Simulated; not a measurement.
# Mo(100) / 5.0 Å / 7 layers Ta(100) / 4.5 Å / Mo(100) under bias, part 2 of 2

Does scattering inside the middle film matter for Mo(100) / 5.0 Å / 7 layers Ta(100) / 4.5 Å / Mo(100)?

unnamed code; plane-wave DFT, PBE, PAW files; density and current solved under bias between two reservoirs (Landauer), atoms on ideal sites.

So far. Step 2 (With a voltage probe of 100 meV): The biased cycles converged, and the potential of a lead differs from one period to the next by at most 45 meV, within some hundredths of an eV as wanted.

## 3. Coherent transport alone

The probe is taken away, which leaves coherent transport: elastic scattering and the film's resonances stay, the loss of phase and energy in the film goes, and states bound in the film are filled by rule, by the side they lie on.

input.yaml reads:

```yaml
crystal:
  lattice:
    - [3.147, 0.0, 0.0]
    - [0.0, 3.147, 0.0]
    - [0.0, 0.0, 78.4693859697]
  atoms:
    - { symbol: Mo, position: [0.0, 0.0, 0.0892067641] }
    - { symbol: Mo, position: [0.5, 0.5, 0.1092591702] }
    - { symbol: Mo, position: [0.0, 0.0, 0.1293115764] }
    - { symbol: Mo, position: [0.5, 0.5, 0.1493639826] }
    - { symbol: Mo, position: [0.0, 0.0, 0.1694163888] }
    - { symbol: Mo, position: [0.5, 0.5, 0.1894687949] }
    - { symbol: Mo, position: [0.0, 0.0, 0.2095212011] }
    - { symbol: Mo, position: [0.5, 0.5, 0.2295736073] }
    - { symbol: Mo, position: [0.0, 0.0, 0.2496260135] }
    - { symbol: Mo, position: [0.5, 0.5, 0.2696784197] }
    - { symbol: Mo, position: [0.0, 0.0, 0.2897308258] }
    - { symbol: Mo, position: [0.5, 0.5, 0.309783232] }
    - { symbol: Mo, position: [0.0, 0.0, 0.3298356382] }
    - { symbol: Mo, position: [0.5, 0.5, 0.3498880444] }
    - { symbol: Mo, position: [0.0, 0.0, 0.3699404505] }
    - { symbol: Ta, position: [0.5, 0.5, 0.4336595677] }
    - { symbol: Ta, position: [0.0, 0.0, 0.4568350304] }
    - { symbol: Ta, position: [0.5, 0.5, 0.4800104932] }
    - { symbol: Ta, position: [0.0, 0.0, 0.5031859559] }
    - { symbol: Ta, position: [0.5, 0.5, 0.5263614186] }
    - { symbol: Ta, position: [0.0, 0.0, 0.5495368813] }
    - { symbol: Ta, position: [0.5, 0.5, 0.572712344] }
    - { symbol: Mo, position: [0.0, 0.0, 0.6300595495] }
    - { symbol: Mo, position: [0.5, 0.5, 0.6501119556] }
    - { symbol: Mo, position: [0.0, 0.0, 0.6701643618] }
    - { symbol: Mo, position: [0.5, 0.5, 0.690216768] }
    - { symbol: Mo, position: [0.0, 0.0, 0.7102691742] }
    - { symbol: Mo, position: [0.5, 0.5, 0.7303215803] }
    - { symbol: Mo, position: [0.0, 0.0, 0.7503739865] }
    - { symbol: Mo, position: [0.5, 0.5, 0.7704263927] }
    - { symbol: Mo, position: [0.0, 0.0, 0.7904787989] }
    - { symbol: Mo, position: [0.5, 0.5, 0.8105312051] }
    - { symbol: Mo, position: [0.0, 0.0, 0.8305836112] }
    - { symbol: Mo, position: [0.5, 0.5, 0.8506360174] }
    - { symbol: Mo, position: [0.0, 0.0, 0.8706884236] }
    - { symbol: Mo, position: [0.5, 0.5, 0.8907408298] }
    - { symbol: Mo, position: [0.0, 0.0, 0.9107932359] }
kpoints:
  mp_grid: { grid: [6, 6, 1] }
hamiltonian:
  xc: pbe
scf:
  occupations: { method: fermi_dirac, width: 0.1 }
  max_iter: 80
output:
  current_voltage:
    leads: [[6, 8], [28, 30]]
    bias: [0.5]
    kmesh: [12, 12]
    de: 0.036
    electrode_ends: [14, 22]
  write_potential: true
  write_density: true
  volumetric_format: npy
```

Command:

```sh
> dft run input.yaml --threads 8 --pin off --max-ram 15360MiB --backend cpu --events-out ev --progress --plain --runs-dir out
```

Numbers of over 12 decimals in the logs are rounded to 6 here.

What it wrote:

```text
[...]
Crystal: 37 atoms, lattice volume = 777.130 Å³
Basis set: ecut = 420 eV, 15311 PW (Γ)
Bands: 307, of which v1, the nominal top of the filled ones, is band 256 counted from 1 (255 counted from 0)
Symmetry: 8 space group operations
[...]
k-points: 10 of 36
[...]
SCF iter   1: F=—  HF=-218195.686716 eV  |F-HF|=—  |Δ(HF+E_count)|=         —  Δρ=1.25e-2  dr2=2.03e2  ethr=1.77e-3  ⟨swp⟩=7.3  Hψ=13118  notcnv=0
[...]
SCF iter  11: F=-218194.945712 eV  HF=-218194.945712 eV  |F-HF|=1.09e-8  |Δ(HF+E_count)|=   6.40e-9  Δρ=6.60e-7  dr2=1.57e-8  ethr=1.96e-11  ⟨swp⟩=8.5  Hψ=7272  notcnv=0
SCF 1 converged in 11 iterations: F = -218194.945712 eV  dr2 = 1.57e-8
[...]
bias +0 V, iteration  1: dr2 4.92e-2 eV, mean Fermi level 14.9374 eV
bias +0 V, iteration  2: dr2 1.66e-3 eV, mean Fermi level 14.9384 eV
bias +0 V, iteration  3: dr2 6.33e-4 eV, mean Fermi level 14.9387 eV
bias +0 V, iteration  4: dr2 2.36e-5 eV, mean Fermi level 14.9389 eV
bias +0 V, iteration  5: dr2 2.13e-6 eV, mean Fermi level 14.9391 eV
bias +0 V, iteration  6: dr2 3.42e-7 eV, mean Fermi level 14.9392 eV
bias +0 V, iteration  7: dr2 6.17e-8 eV, mean Fermi level 14.9393 eV
bias +0.5 V, iteration  1: dr2 8.83e2 eV, mean Fermi level 14.9625 eV
bias +0.5 V, iteration  2: dr2 5.15e1 eV, mean Fermi level 14.9634 eV
bias +0.5 V, iteration  3: dr2 7.00e0 eV, mean Fermi level 14.9623 eV
bias +0.5 V, iteration  4: dr2 3.19e-1 eV, mean Fermi level 14.9623 eV
bias +0.5 V, iteration  5: dr2 2.35e-2 eV, mean Fermi level 14.9619 eV
bias +0.5 V, iteration  6: dr2 1.08e-3 eV, mean Fermi level 14.9620 eV
bias +0.5 V, iteration  7: dr2 2.29e-4 eV, mean Fermi level 14.9620 eV
bias +0.5 V, iteration  8: dr2 1.97e-5 eV, mean Fermi level 14.9620 eV
bias +0.5 V, iteration  9: dr2 2.37e-6 eV, mean Fermi level 14.9620 eV
bias +0.5 V, iteration 10: dr2 7.88e-7 eV, mean Fermi level 14.9621 eV
bias +0.5 V, iteration 11: dr2 1.78e-7 eV, mean Fermi level 14.9621 eV
bias +0.5 V, iteration 12: dr2 2.32e-8 eV, mean Fermi level 14.9621 eV
transmission: 194 of 1932 steps passed
transmission: 387 of 1932 steps passed
[...]
transmission: 1960 of 1960 steps passed
[...]
SCF converged after 11 iterations
Free energy (F): -218194.945712 eV
[...]
Internal energy: -218193.946448 eV  (E = F + TS)
E sigma→0 (E₀):  -218194.446080 eV
Entropy (-TS):   -0.999263 eV (-27.007 meV/atom)
Fermi energy:    14.939386 eV
[...]
--- Band table (eV; the first three rows and the last of 10) ---
  k-point 0: bands = [... 252 lower, 14.5601, 14.5601, 14.6163, 14.6173, 14.8680, 14.8685, 14.9903, 14.9903, ... 47 higher]
  k-point 1: bands = [... 252 lower, 14.8329, 15.0178, 15.0179, 15.0899, 15.1103, 15.1316, 15.1566, 15.1567, ... 47 higher]
  k-point 2: bands = [... 252 lower, 14.7317, 14.7324, 14.7449, 14.7472, 14.7546, 14.8792, 14.9180, 15.0402, ... 47 higher]
  k-point 9: bands = [... 252 lower, 16.1521, 16.4872, 16.4872, 16.4980, 16.5022, 16.6546, 16.6550, 16.6579, ... 47 higher]
--- Current–voltage curve ---
[...]
electrodes : end at 29.03 and 49.44 Å
  density    : 472 bands, filled at a thermal energy of 1.000e-1 eV; current at 300 K
[...]
At 0 V the conductance is 3.6952e-6 S, 3.7312e13 S/m².
  At 0.5 V, more electrons lie in bound states, which couple to no lead and are filled by their side, than have moved since 0 V: before a thin film that holds them the field can be low. See output.current_voltage.electrode_ends.
```

The job ended after 23 min (8 threads of Arm Neoverse N1, shared host; peak memory 10 GiB).

This step gave:

```yaml
conductance_at_0_v: 3.73e13 S/m²
conductance_at_0_v_per_cell: 0.04769 G₀
current_at_0p5_v: 1.76e-6 A
voltage_drop_at_0p5_v: 0.4800 V
i_v_at_the_lowest_positive_bias_per_cell: 0.04535 G₀
```

Cell area 9.904 Å². Current through one cell, I against bias:

```
bias (V)  current through one cell, I (μA)
   0.000                                 0
   0.500                              1.76
```

Curves for up to five of the biases; the window between the two Fermi levels is ±V/2. Table of transmission per spin, zone mean by energy, zero at the mean Fermi level; read off at these points:

```
energy (eV)     0 V    0.5 V
     -0.540       -  0.00728
     -0.432       -   0.0335
     -0.288  0.0208   0.0245
     -0.216  0.0749   0.0572
     -0.180  0.0712   0.0641
     -0.072  0.0763   0.0427
     -0.036  0.0958   0.0295
      0.000  0.0167   0.0250
      0.072  0.0659   0.0263
      0.180  0.0271   0.0455
      0.216  0.0843   0.0620
      0.288  0.0940   0.0838
      0.432       -   0.0870
      0.540       -   0.0559
```

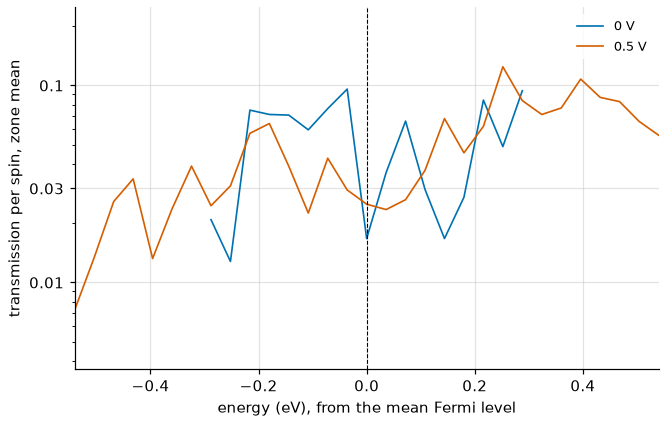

Transmission per spin, zone mean, plotted against energy.

Open channels of the leads at 0 V, zone mean against energy, zero at the Fermi level:

| energy (eV) | channels left | channels right |
| --- | --- | --- |
| -0.288 | 1.68 | 1.68 |
| -0.252 | 1.60 | 1.60 |
| -0.216 | 1.62 | 1.62 |
| -0.180 | 1.62 | 1.62 |
| -0.144 | 1.62 | 1.62 |
| -0.108 | 1.62 | 1.62 |
| -0.072 | 1.51 | 1.51 |
| -0.036 | 1.49 | 1.49 |
| 0.000 | 1.49 | 1.49 |
| 0.036 | 1.54 | 1.54 |
| 0.072 | 1.54 | 1.54 |
| 0.108 | 1.51 | 1.51 |
| 0.144 | 1.40 | 1.40 |
| 0.180 | 1.79 | 1.79 |
| 0.216 | 2.01 | 2.01 |
| 0.252 | 2.04 | 2.04 |
| 0.288 | 2.04 | 2.04 |

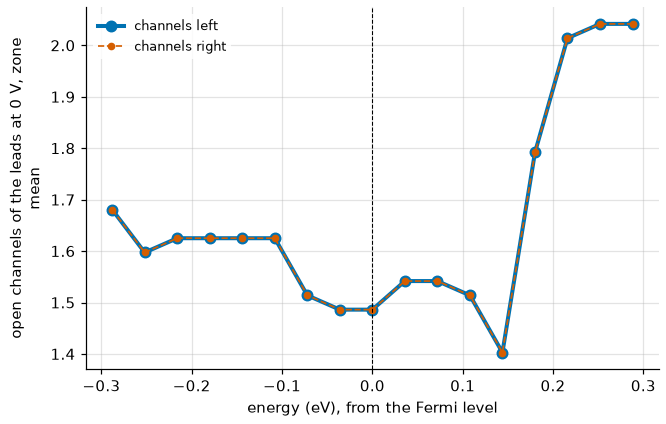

Open channels of the leads at 0 V, zone mean, plotted against energy.

The Hartree potential energy less that at 0 V, planar mean, 0.5 V by z:

```csv
z (Å),"Hartree potential energy less that at 0 V, planar mean, 0.5 V (eV)"
5,0.267
10,0.273
15,0.269
20,0.265
25,0.258
30,0.246
35,-0.0551
40,-0.131
45,-0.116
50,-0.215
55,-0.216
60,-0.217
65,-0.224
70,-0.228
75,-0.156
```

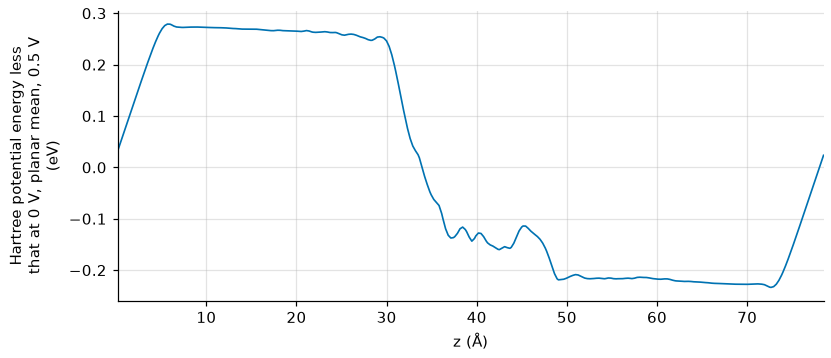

Hartree potential energy less that at 0 V, planar mean, 0.5 V, plotted against z.

The conductance at 0 V is 3.7e13 S/m², 26 % under the 5.0e13 S/m² of the last finished run.

## 4. Results

```json
{"conductance at 0 V, with the probe": "5.0e13 S/m²", "current density at 0.5 V, with the probe": "2.46e13 A/m²", "voltage drop at 0.5 V, with the probe": "0.466 V"}
```

What this shows: With the voltage probe the junction passes 2.5e13 A/m² at 0.5 V and has a conductance of 5.0e13 S/m² at 0 V. With 0.064 G0 per surface cell the junction lies between tunnelling and contact. 93.3 % of the bias falls between the cuts in the two leads at 0.5 V, the rest at the reservoirs. On every other k-point the current with the probe differs by up to 18 % (at 0.5 V), so the mesh isn't converged. On every other k-point the current without the probe differs by up to 84 % (at 0.5 V), so these currents give the order of magnitude alone. With the voltage probe the current at 0.5 V is 1.39 times that of coherent transport alone, a difference no larger than the currents' own change on the half mesh. Spin-orbit coupling is left out, which matters for Ta. Ta(100) is compressed by 4.7 % in plane to fit Mo(100), at its own atomic volume.

[Logs are printed without paths, hosts, clocks, repeated set-up lines and the standing remarks that a program may print on its own settings, such as how far it seeks lower states.]

[Hosts, paths, dates, database ids (printed as entryN), source tags and the programs' standing remarks are cut or masked in the printed files.]
